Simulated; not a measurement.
# Geometry relaxation, with input and output: C₂H₉AlO (part 2 of 2)

The same run, continued: C₂H₉AlO; RKS PBE0-D4/def2-TZVP. The geometry is a transition state displaced along its imaginary mode. The reaction was set up to form Al1–C7 and O2–H6 and to break Al1–O2 and H6–C7 (atoms counted from 1 in the order of the input); sticks are drawn by distance alone.

Geometry of the input (Å):
```
Al -0.9484  -0.3854  0.8409
O  0.5421  0.7454  0.4249
C  0.5339  1.8737  -0.4546
H  -1.0373  -0.6792  2.3917
H  -2.1996  0.1859  0.0237
H  0.7358  -0.0452  -0.0376
C  0.1331  -1.7677  -0.1676
H  1.5635  2.1572  -0.6726
H  0.0309  2.7000  0.0436
H  0.0000  1.6377  -1.3737
H  0.9659  -2.3177  0.3378
H  -0.7036  -2.4295  -0.1248
H  0.3837  -1.6754  -1.2319
```

## Trajectory as extended XYZ, continued
```
13
Properties=species:S:1:pos:R:3:forces:R:3 step=7 energy=-10858.72973
Al   -0.8936   -0.4785    0.6670   -0.0737  -0.0681   0.0492
O     0.6419    0.7471    0.2453    0.0421  -0.0057  -0.0960
C     0.4922    2.0366   -0.3699    0.0425  -0.1175  -0.0817
H    -0.9912   -0.3732    2.2623    0.0202   0.0267  -0.0374
H    -2.0558    0.2572   -0.1687    0.0826   0.0103  -0.0136
H     1.3091    0.2307   -0.2240   -0.0973   0.0644   0.0512
C    -0.0818   -2.1152   -0.1022    0.0151   0.1416   0.0006
H     1.4780    2.4804   -0.5016    0.0219   0.0690   0.0237
H    -0.1017    2.6526    0.3001   -0.0199  -0.0612   0.0514
H    -0.0163    1.9481   -1.3321   -0.0187  -0.0159   0.0463
H     0.8426   -2.4091    0.4082   -0.0059  -0.0159   0.0015
H    -0.7661   -2.9652   -0.0137   -0.0049   0.0015   0.0100
H     0.1427   -2.0118   -1.1706   -0.0041  -0.0293  -0.0053
13
Properties=species:S:1:pos:R:3:forces:R:3 step=8 energy=-10858.74009
Al   -0.8754   -0.4710    0.6465    0.0288   0.0529  -0.0914
O     0.6704    0.7119    0.1781   -0.0448  -0.0140   0.1072
C     0.4821    2.0375   -0.3357    0.0741  -0.1291  -0.0561
H    -0.9768   -0.2567    2.2257   -0.0137  -0.0196   0.0186
H    -1.9863    0.2568   -0.2600   -0.0131  -0.0087   0.0251
H     1.2957    0.1992   -0.3454   -0.0186   0.1436  -0.0799
C    -0.0806   -2.1278   -0.0802   -0.0112  -0.0189   0.0426
H     1.4489    2.5320   -0.4238    0.0196   0.0304  -0.0006
H    -0.1359    2.5672    0.3851   -0.0075  -0.0285   0.0221
H    -0.0307    2.0066   -1.2982    0.0005   0.0045   0.0064
H     0.8510   -2.4279    0.4132   -0.0119   0.0129   0.0075
H    -0.7765   -2.9632    0.0523    0.0068  -0.0250  -0.0088
H     0.1141   -2.0646   -1.1576   -0.0089  -0.0006   0.0074
13
Properties=species:S:1:pos:R:3:forces:R:3 step=9 energy=-10858.74492
Al   -0.8662   -0.4659    0.6015    0.0205  -0.0171  -0.0006
O     0.6885    0.6977    0.1180    0.0686   0.0462  -0.0884
C     0.4855    2.0577   -0.3072   -0.0464  -0.1011   0.0393
H    -0.9822   -0.2190    2.1781    0.0028   0.0134  -0.0135
H    -1.9732    0.2541   -0.3172    0.0070  -0.0219   0.0049
H     1.2831    0.2147   -0.4721   -0.1376   0.2140   0.0613
C    -0.0844   -2.1592   -0.0538   -0.0372  -0.0219  -0.0408
H     1.4467    2.5699   -0.3828   -0.0275  -0.0561   0.0178
H    -0.1223    2.5320    0.4675    0.0934  -0.0922  -0.1354
H    -0.0502    2.0878   -1.2609    0.0486  -0.0133   0.1167
H     0.8477   -2.4395    0.4505   -0.0172   0.0327  -0.0059
H    -0.7803   -2.9904    0.1135    0.0222   0.0374  -0.0102
H     0.1073   -2.1400   -1.1350    0.0030  -0.0202   0.0547
13
Properties=species:S:1:pos:R:3:forces:R:3 step=10 energy=-10858.74911
Al   -0.8658   -0.4677    0.5885   -0.0027  -0.0147   0.0011
O     0.6893    0.6967    0.1078    0.0453   0.0660  -0.0950
C     0.4873    2.0623   -0.2958   -0.0303  -0.1010   0.0347
H    -0.9788   -0.1980    2.1626   -0.0008   0.0027  -0.0244
H    -1.9762    0.2371   -0.3384    0.0142  -0.0076   0.0076
H     1.2716    0.2310   -0.5050   -0.0840   0.1110   0.0433
C    -0.0869   -2.1675   -0.0511   -0.0121  -0.0058  -0.0132
H     1.4511    2.5669   -0.3800   -0.0169  -0.0287   0.0145
H    -0.1039    2.5293    0.4928    0.0503  -0.0479  -0.0803
H    -0.0624    2.1072   -1.2396    0.0317  -0.0075   0.0802
H     0.8430   -2.4343    0.4638   -0.0051   0.0094  -0.0083
H    -0.7806   -2.9980    0.1250    0.0108   0.0285  -0.0031
H     0.1123   -2.1651   -1.1306   -0.0004  -0.0042   0.0429
13
Properties=species:S:1:pos:R:3:forces:R:3 step=11 energy=-10858.75358
Al   -0.8613   -0.4690    0.5547   -0.0073   0.0135   0.0158
O     0.6956    0.6856    0.0612    0.0290   0.0933  -0.1030
C     0.4886    2.0702   -0.2677   -0.0254  -0.1095   0.0268
H    -0.9815   -0.1496    2.1196    0.0042  -0.0012  -0.0254
H    -1.9656    0.2207   -0.3912    0.0114  -0.0161  -0.0007
H     1.2418    0.2540   -0.6064   -0.0648   0.0483   0.0593
C    -0.0856   -2.1854   -0.0334    0.0026  -0.0100  -0.0011
H     1.4532    2.5698   -0.3572    0.0020   0.0070   0.0019
H    -0.0734    2.5017    0.5599    0.0281  -0.0339  -0.0427
H    -0.0908    2.1630   -1.1893    0.0284  -0.0043   0.0589
H     0.8400   -2.4372    0.4964   -0.0077   0.0064  -0.0057
H    -0.7836   -3.0068    0.1632    0.0017   0.0066  -0.0033
H     0.1226   -2.2171   -1.1098   -0.0023  -0.0001   0.0192
13
Properties=species:S:1:pos:R:3:forces:R:3 step=12 energy=-10858.75452
Al   -0.8478   -0.4658    0.4988   -0.0355  -0.0388  -0.0057
O     0.7085    0.6744   -0.0213    0.0940   0.1320  -0.3129
C     0.4945    2.0880   -0.2198   -0.1245  -0.1489   0.0426
H    -0.9741   -0.0649    2.0467    0.0057   0.0141  -0.0514
H    -1.9522    0.1571   -0.4958    0.0295   0.0151   0.0314
H     1.1918    0.2932   -0.7714   -0.1973   0.1648   0.2881
C    -0.0877   -2.2152   -0.0006    0.0309  -0.0184  -0.0073
H     1.4576    2.5885   -0.3174    0.0056   0.0062  -0.0058
H    -0.0202    2.4506    0.6750    0.0967  -0.1066  -0.1603
H    -0.1351    2.2631   -1.1000    0.1052  -0.0463   0.1549
H     0.8302   -2.4487    0.5497   -0.0035  -0.0014  -0.0091
H    -0.7970   -3.0189    0.2287    0.0048   0.0211  -0.0085
H     0.1317   -2.3017   -1.0725   -0.0114   0.0071   0.0442
13
Properties=species:S:1:pos:R:3:forces:R:3 step=13 energy=-10858.75843
Al   -0.8571   -0.4725    0.4905    0.0214   0.0649   0.0241
O     0.6967    0.6704   -0.0314    0.0559   0.0789  -0.1355
C     0.4940    2.0826   -0.2155   -0.0614  -0.1091   0.0372
H    -0.9764   -0.0442    2.0301   -0.0057  -0.0238  -0.0151
H    -1.9495    0.1822   -0.4948   -0.0008  -0.0482  -0.0046
H     1.1699    0.2937   -0.7836   -0.0610   0.0636   0.0990
C    -0.0804   -2.2185    0.0029   -0.0238  -0.0154  -0.0091
H     1.4596    2.5776   -0.3192   -0.0027   0.0060  -0.0013
H    -0.0079    2.4367    0.6857    0.0432  -0.0322  -0.0752
H    -0.1421    2.2683   -1.0850    0.0462  -0.0104   0.0690
H     0.8344   -2.4473    0.5605   -0.0136   0.0189  -0.0063
H    -0.7882   -3.0246    0.2268    0.0074   0.0053  -0.0095
H     0.1469   -2.3045   -1.0669   -0.0052   0.0015   0.0272
13
Properties=species:S:1:pos:R:3:forces:R:3 step=14 energy=-10858.76114
Al   -0.8528   -0.4688    0.4768   -0.0009  -0.0047  -0.0014
O     0.6989    0.6712   -0.0590    0.0220  -0.0374  -0.0396
C     0.4979    2.0826   -0.2025    0.0034   0.0130  -0.0015
H    -0.9786   -0.0229    2.0097    0.0050   0.0018  -0.0083
H    -1.9502    0.1497   -0.5244    0.0004  -0.0072  -0.0011
H     1.1543    0.3126   -0.8286   -0.0210   0.0137   0.0337
C    -0.0820   -2.2230    0.0139   -0.0066  -0.0013   0.0048
H     1.4614    2.5800   -0.3171   -0.0033   0.0023   0.0002
H     0.0196    2.4157    0.7158   -0.0010   0.0063   0.0167
H    -0.1567    2.2930   -1.0493   -0.0005   0.0058  -0.0058
H     0.8288   -2.4467    0.5790   -0.0043  -0.0001   0.0017
H    -0.7938   -3.0252    0.2383    0.0064   0.0081   0.0005
H     0.1531   -2.3182   -1.0526    0.0004  -0.0002  -0.0002
13
Properties=species:S:1:pos:R:3:forces:R:3 step=15 energy=-10858.76235
Al   -0.8521   -0.4696    0.4497    0.0066  -0.0204  -0.0060
O     0.6968    0.6682   -0.0992    0.0187  -0.0237  -0.0698
C     0.5023    2.0864   -0.1811   -0.0286   0.0459  -0.0115
H    -0.9730    0.0162    1.9712   -0.0032   0.0039  -0.0083
H    -1.9515    0.1173   -0.5686    0.0038   0.0028   0.0071
H     1.1251    0.3357   -0.8968   -0.0440   0.0429   0.0749
C    -0.0816   -2.2341    0.0295    0.0041   0.0101  -0.0041
H     1.4655    2.5818   -0.3061   -0.0029  -0.0057  -0.0020
H     0.0552    2.3886    0.7651    0.0181  -0.0323  -0.0302
H    -0.1764    2.3368   -1.0001    0.0332  -0.0229   0.0386
H     0.8237   -2.4472    0.6072   -0.0049  -0.0020   0.0001
H    -0.7973   -3.0301    0.2622   -0.0001   0.0009   0.0035
H     0.1635   -2.3501   -1.0329   -0.0008   0.0004   0.0077
13
Properties=species:S:1:pos:R:3:forces:R:3 step=16 energy=-10858.76285
Al   -0.8512   -0.4714    0.4257   -0.0009  -0.0236   0.0028
O     0.6925    0.6676   -0.1363   -0.0010  -0.0065  -0.0445
C     0.5075    2.0898   -0.1637   -0.0482   0.0542  -0.0099
H    -0.9760    0.0475    1.9365    0.0046   0.0013  -0.0069
H    -1.9546    0.0917   -0.6012    0.0063   0.0047  -0.0013
H     1.0953    0.3586   -0.9561   -0.0352   0.0468   0.0628
C    -0.0797   -2.2438    0.0432    0.0107   0.0204  -0.0112
H     1.4710    2.5821   -0.3008   -0.0069  -0.0109  -0.0023
H     0.0914    2.3624    0.8067    0.0273  -0.0453  -0.0686
H    -0.1931    2.3744   -0.9541    0.0543  -0.0392   0.0641
H     0.8193   -2.4477    0.6339   -0.0065  -0.0012  -0.0046
H    -0.7991   -3.0348    0.2809   -0.0048  -0.0004   0.0049
H     0.1767   -2.3767   -1.0147    0.0001  -0.0003   0.0146
13
Properties=species:S:1:pos:R:3:forces:R:3 step=17 energy=-10858.76326
Al   -0.8530   -0.4718    0.4226    0.0118  -0.0193  -0.0053
O     0.6894    0.6675   -0.1424   -0.0029  -0.0170  -0.0106
C     0.5085    2.0896   -0.1609   -0.0224   0.0389  -0.0070
H    -0.9755    0.0514    1.9319   -0.0021   0.0027  -0.0059
H    -1.9528    0.0884   -0.6095   -0.0017   0.0042   0.0040
H     1.0861    0.3630   -0.9656   -0.0149   0.0253   0.0236
C    -0.0789   -2.2438    0.0455    0.0026   0.0140  -0.0037
H     1.4723    2.5799   -0.3020   -0.0063  -0.0057  -0.0008
H     0.0998    2.3558    0.8130    0.0139  -0.0206  -0.0344
H    -0.1962    2.3791   -0.9441    0.0282  -0.0199   0.0322
H     0.8181   -2.4459    0.6396   -0.0039  -0.0007  -0.0023
H    -0.7988   -3.0345    0.2828   -0.0026  -0.0017   0.0031
H     0.1810   -2.3790   -1.0109    0.0004  -0.0005   0.0071
13
Properties=species:S:1:pos:R:3:forces:R:3 step=18 energy=-10858.76345
Al   -0.8524   -0.4732    0.4151   -0.0026  -0.0045   0.0045
O     0.6876    0.6686   -0.1515   -0.0079  -0.0223   0.0132
C     0.5105    2.0911   -0.1565    0.0046   0.0070  -0.0010
H    -0.9784    0.0584    1.9209    0.0041   0.0008   0.0018
H    -1.9553    0.0835   -0.6156    0.0029  -0.0001  -0.0055
H     1.0762    0.3717   -0.9804    0.0056   0.0048  -0.0123
C    -0.0777   -2.2463    0.0487   -0.0011   0.0072  -0.0012
H     1.4741    2.5797   -0.3028   -0.0012  -0.0002   0.0001
H     0.1116    2.3478    0.8225   -0.0013   0.0044   0.0048
H    -0.2001    2.3871   -0.9297   -0.0040   0.0029  -0.0048
H     0.8166   -2.4460    0.6474    0.0003   0.0002  -0.0003
H    -0.7992   -3.0354    0.2875   -0.0009   0.0020   0.0007
H     0.1865   -2.3871   -1.0056    0.0014  -0.0020  -0.0001
13
Properties=species:S:1:pos:R:3:forces:R:3 step=19 energy=-10858.76351
Al   -0.8532   -0.4740    0.4090    0.0063   0.0039  -0.0041
O     0.6852    0.6679   -0.1611    0.0002  -0.0056   0.0048
C     0.5115    2.0914   -0.1512    0.0036  -0.0067  -0.0015
H    -0.9765    0.0676    1.9116   -0.0028  -0.0019   0.0009
H    -1.9532    0.0767   -0.6282   -0.0021  -0.0009   0.0015
H     1.0661    0.3787   -0.9965    0.0001   0.0066  -0.0027
C    -0.0773   -2.2481    0.0524   -0.0028   0.0005   0.0017
H     1.4749    2.5788   -0.3020    0.0000   0.0004   0.0001
H     0.1222    2.3397    0.8339   -0.0006   0.0024   0.0013
H    -0.2053    2.3961   -0.9153   -0.0027   0.0015  -0.0024
H     0.8152   -2.4448    0.6547    0.0004  -0.0002   0.0003
H    -0.7998   -3.0358    0.2930    0.0008  -0.0002  -0.0002
H     0.1901   -2.3943   -1.0004   -0.0004   0.0002   0.0003
13
Properties=species:S:1:pos:R:3:forces:R:3 step=20 energy=-10858.76352
Al   -0.8527   -0.4737    0.4062    0.0009  -0.0032  -0.0022
O     0.6853    0.6681   -0.1650   -0.0008  -0.0014   0.0032
C     0.5123    2.0918   -0.1494    0.0019  -0.0066  -0.0010
H    -0.9780    0.0682    1.9086   -0.0004   0.0021  -0.0013
H    -1.9533    0.0734   -0.6323    0.0002   0.0022   0.0018
H     1.0627    0.3824   -1.0032   -0.0013   0.0038   0.0003
C    -0.0773   -2.2487    0.0540    0.0002  -0.0007   0.0000
H     1.4755    2.5791   -0.3023   -0.0001   0.0008   0.0001
H     0.1271    2.3369    0.8381   -0.0001   0.0021  -0.0002
H    -0.2073    2.3995   -0.9097   -0.0012   0.0012  -0.0008
H     0.8145   -2.4444    0.6576    0.0004  -0.0003   0.0001
H    -0.8003   -3.0355    0.2956    0.0003   0.0003   0.0000
H     0.1913   -2.3972   -0.9982   -0.0001  -0.0003   0.0000
13
Properties=species:S:1:pos:R:3:forces:R:3 step=21 energy=-10858.76352
Al   -0.8524   -0.4740    0.4056   -0.0003   0.0008   0.0001
O     0.6855    0.6680   -0.1651    0.0002  -0.0004   0.0013
C     0.5122    2.0916   -0.1491    0.0002  -0.0040  -0.0008
H    -0.9782    0.0692    1.9075    0.0004   0.0002  -0.0001
H    -1.9530    0.0744   -0.6323    0.0004  -0.0002  -0.0003
H     1.0625    0.3830   -1.0037   -0.0009   0.0027   0.0007
C    -0.0772   -2.2491    0.0541   -0.0002  -0.0006  -0.0007
H     1.4752    2.5792   -0.3024    0.0001   0.0005   0.0000
H     0.1274    2.3367    0.8386    0.0001   0.0007  -0.0011
H    -0.2078    2.3994   -0.9090    0.0000   0.0001   0.0006
H     0.8147   -2.4447    0.6577    0.0000   0.0003  -0.0001
H    -0.8003   -3.0358    0.2961    0.0001   0.0000   0.0001
H     0.1913   -2.3982   -0.9980   -0.0001  -0.0001   0.0002
```

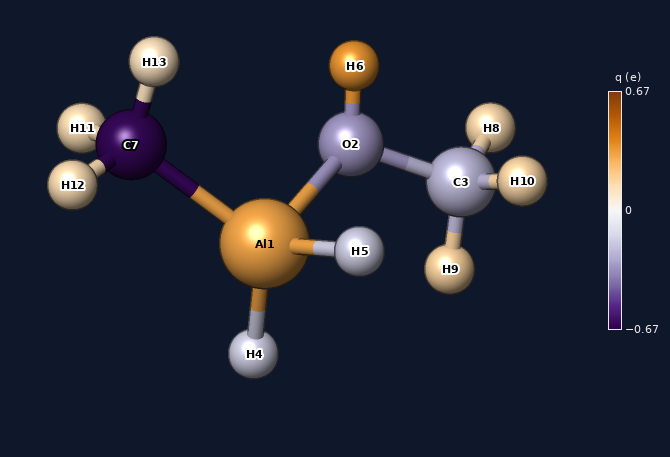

**Figure 1.** Mulliken charges, as the colour of each atom (ball-and-stick view, seen at a tilt; atoms are numbered from 1 in the order of the input). By element: Al +0.31, O −0.31, C −0.64 to −0.23 and H −0.16 to +0.35 e.

## Summary

| quantity | value |
| --- | --- |
| outcome | converged |
| total energy | −10858.7636 eV |
| mean-field energy | −10858.5905 eV |
| dispersion energy | −0.1731 eV |
| SCF solution under orbital rotations | stable |
| largest force (length of the vector) at the end | 0.004 eV/Å |
| dipole moment | 4.75 D |
| wall time | 86 s (CPU time 5.4 min) |
| peak memory | 0.44 GiB |

Hardware: 4 threads of Arm Neoverse N1. The host was shared with other jobs. The program was a development build.
